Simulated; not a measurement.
## Single-point calculation, with input and output: Pd

System: Pd (2 atoms in the cell).
Method: DFT, PBEsol, plane waves, norm-conserving potentials.

The structure was built on a prototype by a generator; it need not be a known phase.

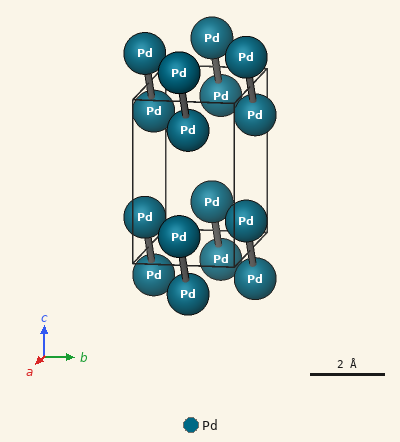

**Figure 1.** The structure (ball-and-stick view of the cell 2 times as large as that of the calculation, set on its symmetry axes, seen slightly off an axis). Near neighbours in the crystal (not all of them lie inside the picture): Pd has 1 Pd at 2.28 Å.

The input
```yaml
crystal:
  lattice:
    - [2.7983685316, 0.0, 0.0]
    - [-1.3991842658, 2.4234582375, 0.0]
    - [0.0, 0.0, 4.5333570212]
  atoms:
    - { symbol: Pd, position: [0.2733333333, 0.6366666667, 0.205] }
    - { symbol: Pd, position: [0.7266666667, 0.3633333333, 0.795] }
kpoints:
  mp_grid: { grid: [18, 18, 10] }
scf:
  occupations: { method: fermi_dirac, width: 0.05 }
hamiltonian:
  xc: pbesol
  pseudopotentials: { kind: nc }
output:
  forces: true
  stress: true
  eigenvalues: true
  efg: { contact_densities: true }
  populations: true
```

Command:
```bash
dft run input.yaml --threads 1 --pin off --max-ram 2048MiB --backend cpu --events-out ev --progress --plain --runs-dir out
```

Output
```
Error: output.efg without hamiltonian.pseudopotentials.kind: paw|paw_fr|all_electron or hamiltonian.pseudopotentials.kind: all_electron — the all-electron EFG reconstruction needs the PAW one-centre densities; drop the efg request, or set kind: paw (paw_fr under spin-orbit coupling) (under a functional that reads the kinetic-energy density, kind: paw is refused in some combinations and carries risks of its own in the rest: see hamiltonian.xc for the refusals and hamiltonian.pseudopotentials.kind for the risks, both in the input reference; kind: paw is refused beside gw.static_remainder)
```

What the run reported

```json
{"quantity": "outcome", "value": "refused by the program"}
{"quantity": "space group (tolerance 0.01 Å)", "value": "C2/m (12)"}
{"quantity": "hardware", "value": "1 thread of Intel Xeon (Granite Rapids), 16 GiB of memory available, shared host"}
```

Diagnosis

Settings chosen away from the usual ones: hamiltonian.pseudopotentials = {"kind": "nc"}, kpoints.mp_grid.grid = [18, 18, 10]. The program refused the input: “output.efg without hamiltonian.pseudopotentials.kind: paw|paw_fr|all_electron or hamiltonian.pseudopotentials.kind: all_electron — the all-electron EFG reconstruction needs the PAW one-centre densities …”

Time and hardware: the run behind this (2 atoms in its input) lasted 0.02 s of wall time on one thread of Intel Xeon 6975P-C (Granite Rapids). The machine was shared, and the program was a development build.
